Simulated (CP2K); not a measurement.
**C3H7NO (SMILES NCCC=O): PM3**

Aim: the energy change on altering one bond length of C3H7NO at PM3, from 2 runs. 

The calculation is run with CP2K 2026.2.

2 further runs of the same task are left out: 1 that didn't finish, 1 set aside as unsound or not needed.

## Step 1: The structure to begin with

C3H7NO: 12 atoms, total charge 0, spin state singlet. As SMILES, `NCCC=O`. The shape is that of a GFN2-xTB optimisation. This is one conformer, not always the lowest.

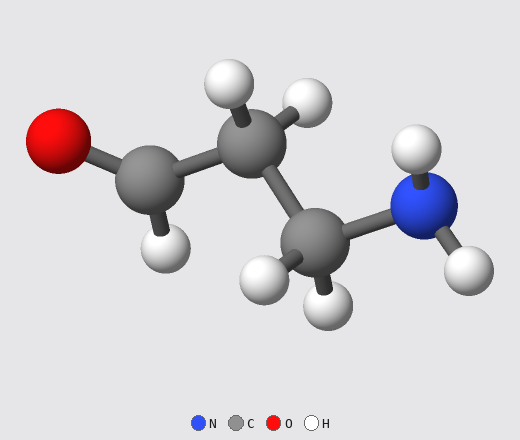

The structure, seen from a chosen angle (nitrogen blue, carbon grey, oxygen red, hydrogen white).

## Step 2: A single-point energy at PM3

The input, run.inp:

```
&GLOBAL
    PROJECT run
    RUN_TYPE ENERGY
    PRINT_LEVEL MEDIUM
&END
&FORCE_EVAL
    METHOD QUICKSTEP
    &DFT
        CHARGE 0
        MULTIPLICITY 1
        &QS
            METHOD PM3
            EPS_DEFAULT 1.0E-10
            &SE
                &COULOMB
                    CUTOFF [angstrom] 50
                    RC_RANGE [angstrom] 0
                &END
                &EXCHANGE
                    CUTOFF [angstrom] 50
                    RC_RANGE [angstrom] 0
                &END
            &END
        &END
        &POISSON
            PERIODIC NONE
            POISSON_SOLVER ANALYTIC
        &END
        &SCF
            SCF_GUESS ATOMIC
            EPS_SCF 1.0E-06
            MAX_SCF 30
            &OT ON
                MINIMIZER DIIS
                PRECONDITIONER FULL_ALL
            &END
            &OUTER_SCF
                EPS_SCF 1.0E-06
                MAX_SCF 8
            &END
        &END
        &PRINT
            &MOMENTS
                PERIODIC F
                REFERENCE COM
                MAX_MOMENT 1
            &END
            &MO_CUBES
                NLUMO 5
                NHOMO -1
                WRITE_CUBE F
            &END
            &HIRSHFELD OFF
            &END
        &END
    &END
    &SUBSYS
        &CELL
            ABC [angstrom] 14.6 16.4 16.4
            PERIODIC NONE
        &END
        &COORD
            N     -0.342240     1.214770     1.394150
            C      0.201540     0.718860     0.141830
            C     -0.213780    -0.743360    -0.048030
            C      0.054270    -1.228370    -1.439400
            O      0.617090    -2.245750    -1.726850
            H      0.057030     0.709760     2.178460
            H     -0.120470     2.196440     1.513970
            H      1.300270     0.792400     0.077280
            H     -0.224130     1.325280    -0.663710
            H      0.291570    -1.388030     0.672810
            H     -1.291720    -0.806580     0.124010
            H     -0.329440    -0.545420    -2.224530
        &END
        &TOPOLOGY
            &CENTER_COORDINATES
            &END
        &END
    &END
&END
```

Started as:

```console
$ OMP_NUM_THREADS=1 cp2k.psmp -i run.inp > run.out 2>&1
```

What it wrote:

```text
CP2K| version string:                                       CP2K version 2026.2
[...]
 GLOBAL| Method name                                                        CP2K
[...]
 GLOBAL| Run type                                                         ENERGY
[...]
                             - Atoms:                                         12
[...]
                             - Spherical basis functions:                     27
[...]
 Number of electrons:                                                         30
[...]
     1 OT DIIS     0.15E+00    0.0     0.34638682       -27.0325033284 -2.70E+01
[...]
     9 OT DIIS     0.15E+00    0.0     0.00000042       -33.7887482166 -3.25E-10
  *** SCF run converged in     9 steps ***
  Core-core repulsion energy [eV]:                           2253.32546536706150
  Core Hamiltonian energy [eV]:                             -1427.28809441108842
  Two-electron integral energy [eV]:                        -3490.95193742144966
  Electronic energy [eV]:                                   -3172.76406312181325
  Total energy [eV]:                                         -919.43859775475198
  Atomic reference energy [eV]:                               917.68881409010157
  Heat of formation [kcal/mol]:                               -40.35097309114738
[...]
 SE_DIPOLE| Moment [Debye]         -0.17150244      -2.20574831      -0.78597669
 SE_DIPOLE| Derivative [a.u.]       0.00000000       0.00000000       0.00000000
 *** WARNING in qs_scf_post_se.F:140 :: Printing of MO cube files not ***
 *** implemented for Semi-Empirical method.                           ***
 ENERGY| Total FORCE_EVAL ( QS ) energy [hartree]            -33.788748216611665
[...]
```

Wall time 1.1 s (1 thread of Intel Xeon 6975P-C (Granite Rapids), shared host); peak memory 0.19 GiB.

## Step 3: The distorted shape at the same level

The input, job.inp:

```
&GLOBAL
  PROJECT_NAME job
  RUN_TYPE ENERGY
  PRINT_LEVEL MEDIUM
&END GLOBAL
&FORCE_EVAL
  METHOD QUICKSTEP
  &DFT
    &QS
      METHOD PM3
      EPS_DEFAULT 1.0E-10
      &SE
        &COULOMB
          CUTOFF [angstrom] 50
          RC_RANGE [angstrom] 0
        &END COULOMB
        &EXCHANGE
          CUTOFF [angstrom] 50
          RC_RANGE [angstrom] 0
        &END EXCHANGE
      &END SE
    &END QS
    &POISSON
      PERIODIC NONE
      POISSON_SOLVER ANALYTIC
    &END POISSON
    &SCF
      SCF_GUESS ATOMIC
      EPS_SCF 1.0E-06
      MAX_SCF 30
      &OT
        MINIMIZER DIIS
        PRECONDITIONER FULL_ALL
      &END OT
      &OUTER_SCF
        EPS_SCF 1.0E-06
        MAX_SCF 8
      &END OUTER_SCF
    &END SCF
    &PRINT
      &MOMENTS
        PERIODIC F
        REFERENCE COM
        MAX_MOMENT 1
      &END MOMENTS
      &MO_CUBES
        NLUMO 5
        NHOMO -1
        WRITE_CUBE F
      &END MO_CUBES
      &HIRSHFELD OFF
      &END HIRSHFELD
    &END PRINT
  &END DFT
  &SUBSYS
    &CELL
      ABC 14.6 16.9 17.8
      PERIODIC NONE
    &END CELL
    &COORD
      N     -0.610285     1.699771     2.785495
      C     -0.066505     1.203861     1.533175
      C     -0.481825    -0.258359     1.343315
      C      0.054270    -1.228370    -1.439400
      O      0.617090    -2.245750    -1.726850
      H     -0.211015     1.194761     3.569805
      H     -0.388515     2.681441     2.905315
      H      1.032225     1.277401     1.468625
      H     -0.492175     1.810281     0.727635
      H      0.023525    -0.903029     2.064155
      H     -1.559765    -0.321579     1.515355
      H     -0.329440    -0.545420    -2.224530
    &END COORD
    &TOPOLOGY
      &CENTER_COORDINATES
      &END CENTER_COORDINATES
    &END TOPOLOGY
  &END SUBSYS
&END FORCE_EVAL
```

Started as:

```console
$ OMP_NUM_THREADS=1 cp2k.psmp -i job.inp -o job.out
```

What it wrote:

```text
CP2K| version string:                                       CP2K version 2026.2
[...]
 GLOBAL| Method name                                                        CP2K
[...]
 GLOBAL| Run type                                                         ENERGY
[...]
                             - Atoms:                                         12
[...]
                             - Spherical basis functions:                     27
[...]
 Number of electrons:                                                         30
[...]
     1 OT DIIS     0.15E+00    0.0     0.34160348       -27.1349557650 -2.71E+01
[...]
    10 OT DIIS     0.15E+00    0.0     0.00000065       -33.5508234078 -1.70E-10
  *** SCF run converged in    10 steps ***
  Core-core repulsion energy [eV]:                           1977.41508433592003
  Core Hamiltonian energy [eV]:                             -1414.80859997916673
  Two-electron integral energy [eV]:                        -2951.14163762255112
  Electronic energy [eV]:                                   -2890.37941879044229
  Total energy [eV]:                                         -912.96433445452226
  Atomic reference energy [eV]:                               917.68881409010157
  Heat of formation [kcal/mol]:                               108.94909724912446
[...]
 SE_DIPOLE| Moment [Debye]         -0.68886737      -1.21010698       0.98835983
 SE_DIPOLE| Derivative [a.u.]       0.00000000       0.00000000       0.00000000
 *** WARNING in qs_scf_post_se.F:140 :: Printing of MO cube files not ***
 *** implemented for Semi-Empirical method.                           ***
 ENERGY| Total FORCE_EVAL ( QS ) energy [hartree]            -33.550823407849329
[...]
```

Run time: 1.1 s. Hardware: 1 thread of Intel Xeon 6975P-C (Granite Rapids), shared host; peak memory 0.19 GiB.

## Step 4: Summary of results

Level: PM3.

| quantity | value |
| --- | --- |
| first shape: total energy | -33.78875 Eh |
| first shape: dipole moment | 2.35 D |
| first shape: heat of formation | -40.4 kcal/mol |
| distorted shape: total energy | -33.55082 Eh |
| distorted shape: dipole moment | 1.71 D |
| distorted shape: heat of formation | 108.9 kcal/mol |
| energy change with the C3–C4 bond stretched from 1.498 to 2.995 Å | 6.474 eV |

In words: One bond (distorted shape) is far stretched, which a spin-restricted single reference describes badly. With the C3–C4 bond stretched from 1.498 to 2.995 Å the energy rises by 6.47 eV (149 kcal/mol). The first shape isn't relaxed at this level, so the change isn't measured from a minimum. A restricted reference can't describe the breaking bond well at this length.
